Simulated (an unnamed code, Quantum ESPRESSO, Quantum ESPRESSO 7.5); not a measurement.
# Work function of Be(0001), 4 layers, one monolayer of Ga on top sites

Aim: the work function of each face of Be(0001), 4 layers, one monolayer of Ga on top sites, and how it moves with functional, pseudopotentials and boundary condition.

Calculated with Quantum ESPRESSO 7.5; plane-wave DFT, PBE, GBRV ultrasoft pseudopotentials (geometry and cross-check by the unnamed code with PAW datasets; geometry under PBE).

## (1) The structure

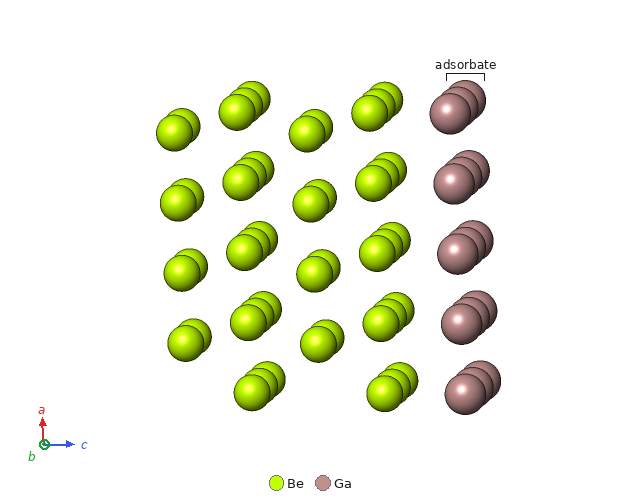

The cell as given, from the side, with the c axis across the page (beryllium green, gallium pink). 4×2×1 cells are drawn. Some periodic images of atoms are drawn too.

The cell holds 5 atoms: 4 Be and 1 Ga. Cell: a = 2.290 Å, b = 2.290 Å, c = 24.383 Å, α = 90.0°, β = 90.0°, γ = 60.0°. It derives from Be. Vacuum lies along c.

## (2) Relaxation with the unnamed code

A relaxation in the unnamed code fixes the structure of this slab for the runs on it.

Input file input.yaml:

```yaml
crystal:
  lattice:
    - [2.29, 0.0, 0.0]
    - [1.145, 1.9831981747, 0.0]
    - [0.0, 0.0, 24.382645]
  atoms:
    - { symbol: Be, position: [0.6666666667, 0.6666666667, 0.3404060552] }
    - { symbol: Be, position: [0.0, 0.0, 0.4139917962] }
    - { symbol: Be, position: [0.6666666667, 0.6666666667, 0.4875775372] }
    - { symbol: Be, position: [0.0, 0.0, 0.5611632782] }
    - { symbol: Ga, position: [0.0, 0.0, 0.6505711337] }
kpoints:
  mp_grid: { grid: [12, 12, 1] }
hamiltonian:
  xc: pbe
scf:
  occupations: { method: fermi_dirac, width: 0.1 }
  convergence: { dr2_threshold: 1.0e-08 }
efield:
  axis: 3
  dipole_correction: true
  ramp_position: 0.97
  ramp_width: 0.04
relax:
  f_tol: 0.01
  constraints: [{ sites: [0, 1] }]
output:
  write_potential: true
  write_density: true
  volumetric_format: npy
```

Command:

```console
dft run input.yaml --threads 2 --pin off --max-ram 4096MiB --backend cpu --events-out ev --progress --plain --runs-dir out
```

Numbers of over 12 decimals in the logs are rounded to 6 here.

Output:

```text
Engine: dft, aarch64-unknown-linux-gnu
Pseudopotentials: kind: paw
Pseudopotential: Be, paw, valence charge 2, recommended cutoff 420 eV (normal), Be.paw
Pseudopotential: Ga, paw, valence charge 13, recommended cutoff 420 eV (normal), Ga.paw
Functional definition: PBE
  parameter kappa = 0.804
  parameter beta = 0.066725
  exchange = pbe_x(kappa = kappa, mu = beta*pi^2/3)
  correlation = pbe_c(beta = beta)
Crystal: 5 atoms, lattice volume = 110.734 Å³
Basis set: ecut = 420 eV, 2145 PW (Γ), exchange–correlation on 32×32×360 points (8 copies of the dense FFT grid, shifted against one another)
Bands: 16, of which v1, the nominal top of the filled ones, is band 11 counted from 1 (10 counted from 0)
Symmetry: 6 space group operations
Space group: P3m1 (ITA 156), of the structure as read, at distance tolerance 4.8e-5 Å
k-points: 19 of 144 (time reversal used)
Non-local potential: Be, projectors of the file, l = 0: 2, l = 1: 2, l = 2: 1
Non-local potential: Ga, projectors of the file, l = 0: 2, l = 1: 2, l = 2: 3, l = 3: 1
PAW form: soft (Blöchl's): semilocal exchange-correlation on the pseudo side does not see the compensation charge
PAW one-centre angular grid: Be, 110 points (default); XC on 64 Gauss nodes
PAW one-centre angular grid: Ga, 590 points (default); XC on 64 Gauss nodes
Initial density: superposition of atomic densities (neutral atoms: chi_scale 0, normalization atom), corrected by the library's trained network
Initial wavefunctions: pseudopotential atomic-orbital guess
Functional: x = pbe(κ = 0.804, μ = 0.219515), c = pbe(β = 0.066725)
SCF iter   1: F=—  HF=-4151.729072 eV  |F-HF|=—  |Δ(HF+E_count)|=         —  Δρ=9.58e-3  dr2=4.18e0  ethr=1.77e-3  p=0.041 e·Å  D=6.68e-2 V/Å  ΔV_dip=-1.63 eV  dr2_dipole=1.65e0  V_vac-E_F(+/−)=3.57/5.20 eV  ⟨swp⟩=11.2  Hψ=2680  notcnv=0
efield: sawtooth ramp at fractional position 0.9700 (set: `efield.ramp_position`, or a place that a band, a saddle search or an elastic batch's reference lends), width 0.0400; the density the first Hamiltonian is built on has a dipole p = 0.041 e·Å; the dipole correction subtracts the counter field D = 6.68e-2 V/Å, which shifts the + side's vacuum level by -1.63 eV against the − side's; the planar-averaged density in the ramp window peaks in size at 1.9e-5 e/Å³
preconditioner: auto → LDOS  [metal: Δε(μ)=0.116 eV  Ē_g=13.868 eV  σ=0.100 eV  W_gap=0.27  n_scr=16 (ndim 8)  ℏωp=16.2 eV  f_vac=0.520  D(μ)=0.93/eV (n_scr^D=8)  β→1.0]
SCF iter   2: F=—  HF=-4151.597084 eV  |F-HF|=—  |Δ(HF+E_count)|=   1.32e-1  Δρ=5.16e-3  dr2=6.41e-1  ethr=1.77e-3  p=0.064 e·Å  D=1.04e-1 V/Å  ΔV_dip=-2.53 eV  dr2_dipole=2.01e-1  V_vac-E_F(+/−)=2.71/5.24 eV  ⟨swp⟩=2.4  Hψ=558  notcnv=0  defer=3
SCF iter   3: F=—  HF=-4151.559426 eV  |F-HF|=—  |Δ(HF+E_count)|=   3.77e-2  Δρ=7.10e-4  dr2=5.30e-3  ethr=1.77e-3  p=0.052 e·Å  D=8.45e-2 V/Å  ΔV_dip=-2.06 eV  dr2_dipole=4.85e-4  V_vac-E_F(+/−)=3.15/5.21 eV  ⟨swp⟩=1.8  Hψ=440  notcnv=0  defer=4
SCF iter   4: F=—  HF=-4151.559132 eV  |F-HF|=—  |Δ(HF+E_count)|=   2.94e-4  Δρ=2.60e-4  dr2=2.37e-4  ethr=2.52e-5  p=0.053 e·Å  D=8.73e-2 V/Å  ΔV_dip=-2.13 eV  dr2_dipole=4.16e-5  V_vac-E_F(+/−)=3.06/5.19 eV  ⟨swp⟩=1.9  Hψ=432  notcnv=0  defer=4
SCF iter   5: F=—  HF=-4151.559137 eV  |F-HF|=—  |Δ(HF+E_count)|=   4.76e-6  Δρ=1.00e-4  dr2=5.33e-5  ethr=1.13e-6  p=0.053 e·Å  D=8.62e-2 V/Å  ΔV_dip=-2.10 eV  dr2_dipole=3.71e-6  V_vac-E_F(+/−)=3.08/5.18 eV  ⟨swp⟩=2.6  Hψ=495  notcnv=0  defer=4
SCF iter   6: F=—  HF=-4151.559154 eV  |F-HF|=—  |Δ(HF+E_count)|=   1.76e-5  Δρ=3.94e-5  dr2=6.70e-6  ethr=2.54e-7  p=0.053 e·Å  D=8.60e-2 V/Å  ΔV_dip=-2.10 eV  dr2_dipole=3.31e-6  V_vac-E_F(+/−)=3.08/5.17 eV  ⟨swp⟩=1.9  Hψ=360  notcnv=0  defer=4
SCF iter   7: F=—  HF=-4151.559153 eV  |F-HF|=—  |Δ(HF+E_count)|=   1.66e-6  Δρ=1.29e-5  dr2=5.08e-7  ethr=3.19e-8  p=0.052 e·Å  D=8.58e-2 V/Å  ΔV_dip=-2.09 eV  dr2_dipole=8.62e-9  V_vac-E_F(+/−)=3.08/5.17 eV  ⟨swp⟩=2.3  Hψ=516  notcnv=0  defer=4
SCF iter   8: F=—  HF=-4151.559153 eV  |F-HF|=—  |Δ(HF+E_count)|=   8.99e-8  Δρ=5.76e-6  dr2=4.57e-8  ethr=2.42e-9  p=0.052 e·Å  D=8.57e-2 V/Å  ΔV_dip=-2.09 eV  dr2_dipole=2.11e-9  V_vac-E_F(+/−)=3.08/5.17 eV  ⟨swp⟩=2.1  Hψ=515  notcnv=0  defer=4
SCF iter   9: F=—  HF=-4151.559153 eV  |F-HF|=—  |Δ(HF+E_count)|=   4.10e-8  Δρ=2.82e-6  dr2=1.89e-8  ethr=4.76e-11  p=0.052 e·Å  D=8.57e-2 V/Å  ΔV_dip=-2.09 eV  dr2_dipole=1.99e-9  V_vac-E_F(+/−)=3.08/5.17 eV  ⟨swp⟩=10.1  Hψ=2204  notcnv=0
SCF iter  10: F=-4151.559153 eV  HF=-4151.559153 eV  |F-HF|=2.27e-9  |Δ(HF+E_count)|=   1.90e-9  Δρ=8.80e-7  dr2=1.84e-9  ethr=4.76e-11  p=0.052 e·Å  D=8.57e-2 V/Å  ΔV_dip=-2.09 eV  dr2_dipole=7.24e-12  V_vac-E_F(+/−)=3.08/5.17 eV  ⟨swp⟩=9.2  Hψ=1987  notcnv=0
SCF 1 converged in 10 iterations: F = -4151.559153 eV  dr2 = 1.84e-9
  greatest PAW one-centre occupation: 0.995 electrons in one spin orbital (limit 2), on the Ga atom at site 4 (counted from 0), in its partial waves of l = 2
relax step   1: F+E_penalty+E_count = -4151.55915295 eV  Δ(F+E_penalty+E_count) = +0.000e0 eV  max|allowed force component| = 1.581e0 eV/Å  Δτ_max = 0.0000 Å  (10 SCF iters, accepted)
Initial density: handed on by an earlier stage of this run
Initial wavefunctions: those handed on with the density
iter 1 solved again at ethr=2.04e-3 eV; its pass at ethr=3.10e-3 eV (dr2=4.28e-1 eV) is discarded
SCF iter   1: F=—  HF=-4151.710279 eV  |F-HF|=—  |Δ(HF+E_count)|=         —  Δρ=4.68e-3  dr2=4.19e-1  ethr=2.04e-3  p=0.052 e·Å  D=8.57e-2 V/Å  ΔV_dip=-2.09 eV  dr2_dipole=1.34e-1  V_vac-E_F(+/−)=2.98/5.07 eV  ⟨swp⟩=1.1  Hψ=1722  notcnv=0  defer=1
efield: sawtooth ramp at fractional position 0.9700 (set: `efield.ramp_position`, or a place that a band, a saddle search or an elastic batch's reference lends), width 0.0400; the density the first Hamiltonian is built on has a dipole p = 0.052 e·Å; the dipole correction subtracts the counter field D = 8.57e-2 V/Å, which shifts the + side's vacuum level by -2.09 eV against the − side's; the planar-averaged density in the ramp window peaks in size at 1.3e-5 e/Å³
preconditioner: auto → LDOS  [metal: Δε(μ)=0.067 eV  Ē_g=14.091 eV  σ=0.100 eV  W_gap=0.16  n_scr=16 (ndim 8)  ℏωp=16.2 eV  f_vac=0.517  D(μ)=1.33/eV (n_scr^D=10)  β→1.0]
SCF iter   2: F=—  HF=-4151.694615 eV  |F-HF|=—  |Δ(HF+E_count)|=   1.57e-2  Δρ=2.89e-3  dr2=3.30e-2  ethr=2.00e-3  p=0.053 e·Å  D=8.60e-2 V/Å  ΔV_dip=-2.10 eV  dr2_dipole=1.24e-3  V_vac-E_F(+/−)=3.06/5.15 eV  ⟨swp⟩=2.1  Hψ=441  notcnv=0  defer=1
[...]
SCF iter   8: F=—  HF=-4151.717924 eV  |F-HF|=—  |Δ(HF+E_count)|=   1.56e-7  Δρ=3.97e-6  dr2=1.08e-7  ethr=3.25e-9  p=0.052 e·Å  D=8.58e-2 V/Å  ΔV_dip=-2.09 eV  dr2_dipole=2.24e-8  V_vac-E_F(+/−)=3.09/5.18 eV  ⟨swp⟩=2.1  Hψ=399  notcnv=0  defer=1
SCF iter   9: F=-4151.717924 eV  HF=-4151.717924 eV  |F-HF|=2.74e-9  |Δ(HF+E_count)|=   1.91e-8  Δρ=9.49e-7  dr2=6.39e-9  ethr=4.76e-11  p=0.052 e·Å  D=8.58e-2 V/Å  ΔV_dip=-2.09 eV  dr2_dipole=1.07e-9  V_vac-E_F(+/−)=3.09/5.18 eV  ⟨swp⟩=8.5  Hψ=2249  notcnv=0
SCF 3 converged in 9 iterations: F = -4151.717924 eV  dr2 = 6.39e-9
  greatest PAW one-centre occupation: 0.994 electrons in one spin orbital (limit 2), on the Ga atom at site 4 (counted from 0), in its partial waves of l = 2
relax step   3: F+E_penalty+E_count = -4151.71792359 eV  Δ(F+E_penalty+E_count) = -3.003e-2 eV  max|allowed force component| = 1.441e-1 eV/Å  Δτ_max = 0.0783 Å  (9 SCF iters, accepted)
[...]
relax step   4: F+E_penalty+E_count = -4151.72542671 eV  Δ(F+E_penalty+E_count) = -7.503e-3 eV  max|allowed force component| = 9.999e-2 eV/Å  Δτ_max = 0.0741 Å  (9 SCF iters, accepted)
[...]
relax step   5: F+E_penalty+E_count = -4151.73607059 eV  Δ(F+E_penalty+E_count) = -1.064e-2 eV  max|allowed force component| = 2.887e-2 eV/Å  Δτ_max = 0.1927 Å  (10 SCF iters, accepted)
[...]
relax step   6: F+E_penalty+E_count = -4151.73678720 eV  Δ(F+E_penalty+E_count) = -7.166e-4 eV  max|allowed force component| = 2.260e-2 eV/Å  Δτ_max = 0.0283 Å  (8 SCF iters, accepted)
[...]
relax step   7: F+E_penalty+E_count = -4151.73680831 eV  Δ(F+E_penalty+E_count) = -2.112e-5 eV  max|allowed force component| = 3.755e-2 eV/Å  Δτ_max = 0.1498 Å  (9 SCF iters, accepted)
[...]
relax step   8: F+E_penalty+E_count = -4151.73773374 eV  Δ(F+E_penalty+E_count) = -9.254e-4 eV  max|allowed force component| = 1.087e-2 eV/Å  Δτ_max = 0.0585 Å  (9 SCF iters, accepted)
SCF iter   1: F=—  HF=-4151.737795 eV  |F-HF|=—  |Δ(HF+E_count)|=         —  Δρ=3.14e-4  dr2=9.83e-4  ethr=4.17e-5  p=0.036 e·Å  D=5.85e-2 V/Å  ΔV_dip=-1.43 eV  dr2_dipole=3.40e-4  V_vac-E_F(+/−)=3.81/5.24 eV  ⟨swp⟩=2.4  Hψ=823  notcnv=0  defer=1
efield: sawtooth ramp at fractional position 0.9700 (set: `efield.ramp_position`, or a place that a band, a saddle search or an elastic batch's reference lends), width 0.0400; the density the first Hamiltonian is built on has a dipole p = 0.036 e·Å; the dipole correction subtracts the counter field D = 5.85e-2 V/Å, which shifts the + side's vacuum level by -1.43 eV against the − side's; the planar-averaged density in the ramp window peaks in size at 1.5e-5 e/Å³
preconditioner: auto → LDOS  [metal: Δε(μ)=0.153 eV  Ē_g=14.176 eV  σ=0.100 eV  W_gap=0.36  n_scr=16 (ndim 8)  ℏωp=16.2 eV  f_vac=0.494  D(μ)=1.26/eV (n_scr^D=10)  β→1.0]
SCF iter   2: F=—  HF=-4151.737713 eV  |F-HF|=—  |Δ(HF+E_count)|=   8.23e-5  Δρ=1.13e-4  dr2=5.64e-5  ethr=4.68e-6  p=0.036 e·Å  D=5.87e-2 V/Å  ΔV_dip=-1.43 eV  dr2_dipole=6.51e-6  V_vac-E_F(+/−)=3.81/5.24 eV  ⟨swp⟩=2.1  Hψ=517  notcnv=0  defer=1
SCF iter   3: F=—  HF=-4151.737761 eV  |F-HF|=—  |Δ(HF+E_count)|=   4.79e-5  Δρ=4.20e-5  dr2=4.33e-6  ethr=2.68e-7  p=0.036 e·Å  D=5.86e-2 V/Å  ΔV_dip=-1.43 eV  dr2_dipole=6.96e-9  V_vac-E_F(+/−)=3.81/5.24 eV  ⟨swp⟩=2.8  Hψ=589  notcnv=0  defer=1
SCF iter   4: F=—  HF=-4151.737759 eV  |F-HF|=—  |Δ(HF+E_count)|=   1.21e-6  Δρ=1.66e-5  dr2=8.16e-7  ethr=2.06e-8  p=0.036 e·Å  D=5.86e-2 V/Å  ΔV_dip=-1.43 eV  dr2_dipole=2.49e-7  V_vac-E_F(+/−)=3.81/5.24 eV  ⟨swp⟩=2.0  Hψ=501  notcnv=0  defer=1
SCF iter   5: F=—  HF=-4151.737759 eV  |F-HF|=—  |Δ(HF+E_count)|=   7.26e-8  Δρ=4.28e-6  dr2=4.29e-8  ethr=3.89e-9  p=0.036 e·Å  D=5.86e-2 V/Å  ΔV_dip=-1.43 eV  dr2_dipole=5.60e-9  V_vac-E_F(+/−)=3.81/5.24 eV  ⟨swp⟩=2.2  Hψ=476  notcnv=0  defer=1
SCF iter   6: F=-4151.737759 eV  HF=-4151.737759 eV  |F-HF|=9.11e-10  |Δ(HF+E_count)|=   2.93e-8  Δρ=1.59e-6  dr2=8.98e-9  ethr=4.76e-11  p=0.036 e·Å  D=5.86e-2 V/Å  ΔV_dip=-1.43 eV  dr2_dipole=2.26e-9  V_vac-E_F(+/−)=3.81/5.24 eV  ⟨swp⟩=10.2  Hψ=2175  notcnv=0
SCF 9 converged in 6 iterations: F = -4151.737759 eV  dr2 = 8.98e-9
relax step   9: F+E_penalty+E_count = -4151.73775939 eV  Δ(F+E_penalty+E_count) = -2.565e-5 eV  max|allowed force component| = 5.867e-3 eV/Å  Δτ_max = 0.0081 Å  (6 SCF iters, accepted)
NSCF: frozen V_eff on 19 k-points
the band table was solved once a step of the walk had ended and its energy, with any forces and stress, was formed, with the checks that follow a solve (2434 applications of the Hamiltonian). They found nothing against the state; the energy, forces and stress were not computed again (output.eigenvalues in the input reference)
WARN: The output density's exchange-correlation potential varies sharply where the density is thin. Do not read a vacuum level from v_tot or v_xc, or from such a field of the output density. On a cell that repeats whose density bears no net charge and no dipole along the vacuum's axis use v_es (v_loc + v_h of the components); under efield.dipole_correction with no amplitude use v_es + v_field, which holds any externa [...]
SCF converged after 6 iterations
Free energy (F): -4151.737759 eV
Harris-Foulkes:  -4151.737759 eV  (|F-HF|=9.11e-10)
Internal energy: -4151.695861 eV  (E = F + TS)
E sigma→0 (E₀):  -4151.716810 eV
Entropy (-TS):   -0.041899 eV (-8.380 meV/atom)
Fermi energy:    1.384795 eV
Dipole field:    D = 0.058697 V/Å  (p = 0.035920 e·Å, saw-weighted, corrected)
Work function:   Φ+ = 3.8087 eV   Φ− = 5.2400 eV
Levels:          The Fermi level and band energies are counted from a zero that moves with the ramp; work functions are not
--- Per-component energies (eV) ---
  E_band       = -184.179556
  E_kinetic    = 199.627421
  E_local      = -16147.480660  (includes V_loc(G=0)·N_el)
  E_nonlocal   = 440.232847
  E_hartree    = 7938.772553
  E_xc         = -149.301490
  E_vxc        = -142.533080  (∫ρ·V_xc dr)
  E_paw        = -2222.395558  (= ΣΔE_a)
  E_vpaw       = -408.636016  (= ΣTr[D̂ρ^β])
  E_aug_tail   = -0.000130  (compensation charges beyond the density's cutoff)
  E_efield     = 0.001054  (sawtooth field / dipole correction)
  E_vefield    = -2.940894  (∫n·V_field dr)
  E_ewald      = 5788.848101
  E_smearing   = -0.041899  (= −TS)
  E_closure    = -0.000000  (closes the sum)
  Σ components = -4151.737759   (vs F -4151.737759, Δ=0.00e0)
--- Forces (eV/Å), atoms counted from 1 ---
  atom   1  Be    -0.00000000    -0.00000000    -0.05942925
  atom   2  Be     0.00000000     0.00000000     0.05513822
  atom   3  Be     0.00000000    -0.00000000    -0.00010584
  atom   4  Be     0.00000000     0.00000000     0.00586653
  atom   5  Ga    -0.00000000    -0.00000000    -0.00147661
  max |Σ_I F_I| component: 6.95e-6 eV/Å
--- Band table (eV; the first three rows and the last of 19) ---
  k-point 0: bands = [... 7 lower, -7.3870, -5.4611, -3.9020, -1.2515, 0.5416, 4.4217, 5.4672, 6.2330, ... 1 higher]
  k-point 1: bands = [... 7 lower, -7.1860, -5.2410, -3.6302, -1.0293, 0.7785, 4.6645, 5.6644, 6.4884, ... 1 higher]
  k-point 2: bands = [... 7 lower, -6.5857, -4.5968, -2.8318, -0.3725, 1.4823, 5.3516, 6.2326, 7.2463, ... 1 higher]
  k-point 18: bands = [... 7 lower, 0.5993, 0.8222, 0.9583, 1.7514, 1.8390, 2.1609, 2.7829, 4.0578, ... 1 higher]
--- Relaxed structure (9 steps of the walk, 9 accepted, 0 SCFs on fresh bases) ---
  F+E_penalty+E_count = -4151.73775939 eV   max|allowed force component| = 5.867e-3 eV/Å
  atoms:
    - { symbol: Be, position: [0.666667, 0.666667, 0.3404060552] }
    - { symbol: Be, position: [0, 0, 0.4139917962] }
    - { symbol: Be, position: [0.666667, 0.666667, 0.486692] }
    - { symbol: Be, position: [-1.6457835508002413e-18, 0, 0.559958] }
    - { symbol: Ga, position: [3.011444039720233e-17, 0, 0.672633] }
```

Elapsed: 14 s, on 2 threads of Arm Neoverse V2, shared host; peak memory 0.34 GiB.

The steps of the relaxation:

| step | energy less that of the first step (eV) | largest force component (eV/Å) |
| --- | --- | --- |
| 1 | 0.0000 | 1.5811 |
| 2 | -0.1287 | 0.5399 |
| 3 | -0.1588 | 0.1441 |
| 4 | -0.1663 | 0.1000 |
| 5 | -0.1769 | 0.0289 |
| 6 | -0.1776 | 0.0226 |
| 7 | -0.1777 | 0.0376 |
| 8 | -0.1786 | 0.0109 |
| 9 | -0.1786 | 0.0059 |

Forces are held to the 6 operations that the run works with; a distortion that breaks them can't arise in this run.

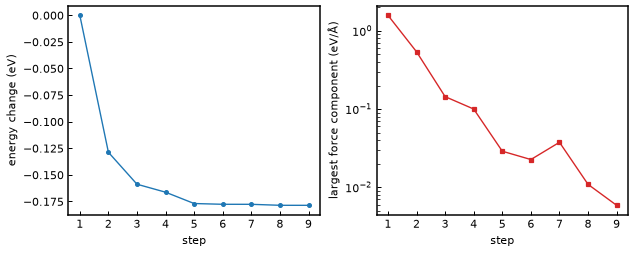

Energy and largest force along the relaxation.

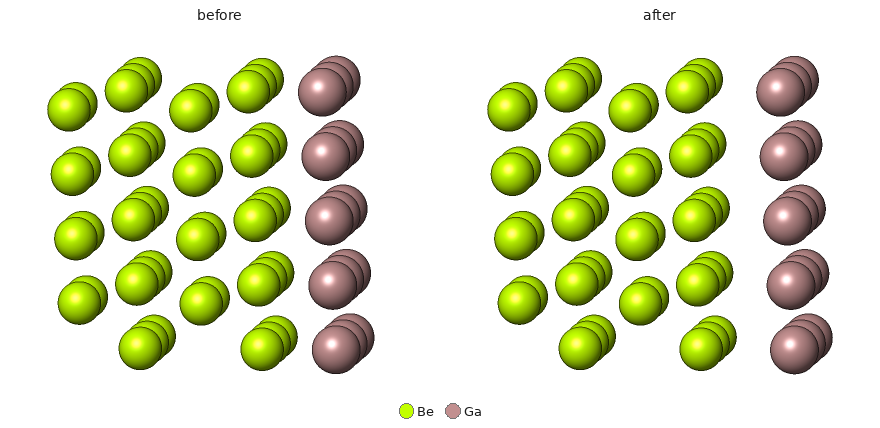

Before and after, at one scale.

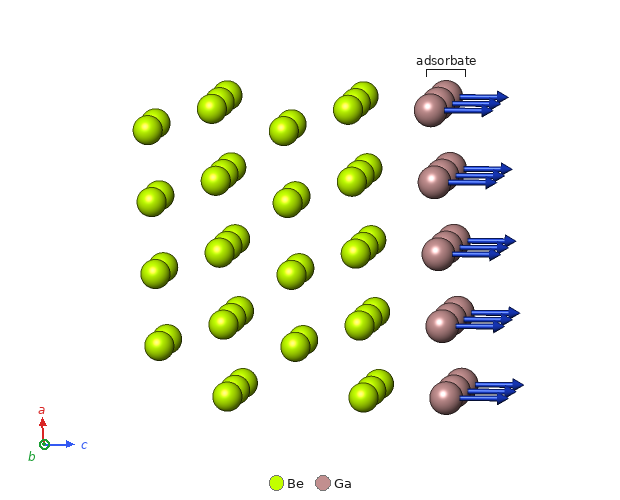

Displacements in the relaxation, exaggerated; the longest in the cell stands for 0.54 Å. 4×2×1 cells are drawn. Some periodic images of atoms are drawn too.

The atoms that moved most (Å):

| atom | dx | dy | dz | length |
| --- | --- | --- | --- | --- |
| Ga5 | 0.000 | 0.000 | 0.538 | 0.538 |
| Be4 | 0.000 | 0.000 | -0.029 | 0.029 |
| Be3 | 0.000 | 0.000 | -0.022 | 0.022 |

The relaxed structure:

```xyz
5
Lattice="2.2900 0.0000 0.0000 1.1450 1.9832 0.0000 0.0000 0.0000 24.3826" Properties=species:S:1:pos:R:3
Be    2.2900    1.3221    8.3000
Be    0.0000    0.0000   10.0942
Be    2.2900    1.3221   11.8668
Be    0.0000    0.0000   13.6532
Ga    0.0000    0.0000   16.4006
```

The relaxation lowers the energy by 36 meV an atom. Held were the atoms numbered 1 and 2; the forces quoted are those on the free ones.

Read from the output:

* free energy: -4151.7378 eV
* energy at zero smearing: -4151.7168 eV
* smearing term TS: 0.04190 eV
* Fermi energy: 1.385 eV
* symmetry operations: 6
* work function of the upper face: 3.809 eV
* work function of the lower face: 5.240 eV
* dipole along the normal: 0.03592 e·Å

(Part 1 of 6 ends here.)

[Logs are printed without paths, hosts, clocks, repeated set-up lines and the standing remarks that a program may print on its own settings, such as how far it seeks lower states.]

[Hosts, paths, dates, database ids (printed as entryN), source tags and the programs' standing remarks are cut or masked in the printed files.]

[Maps of the electrostatic potential energy from the unnamed code leave out the sawtooth potential of an applied field or a dipole correction, so their vacuum need not be flat; planar profiles and work functions include it.]
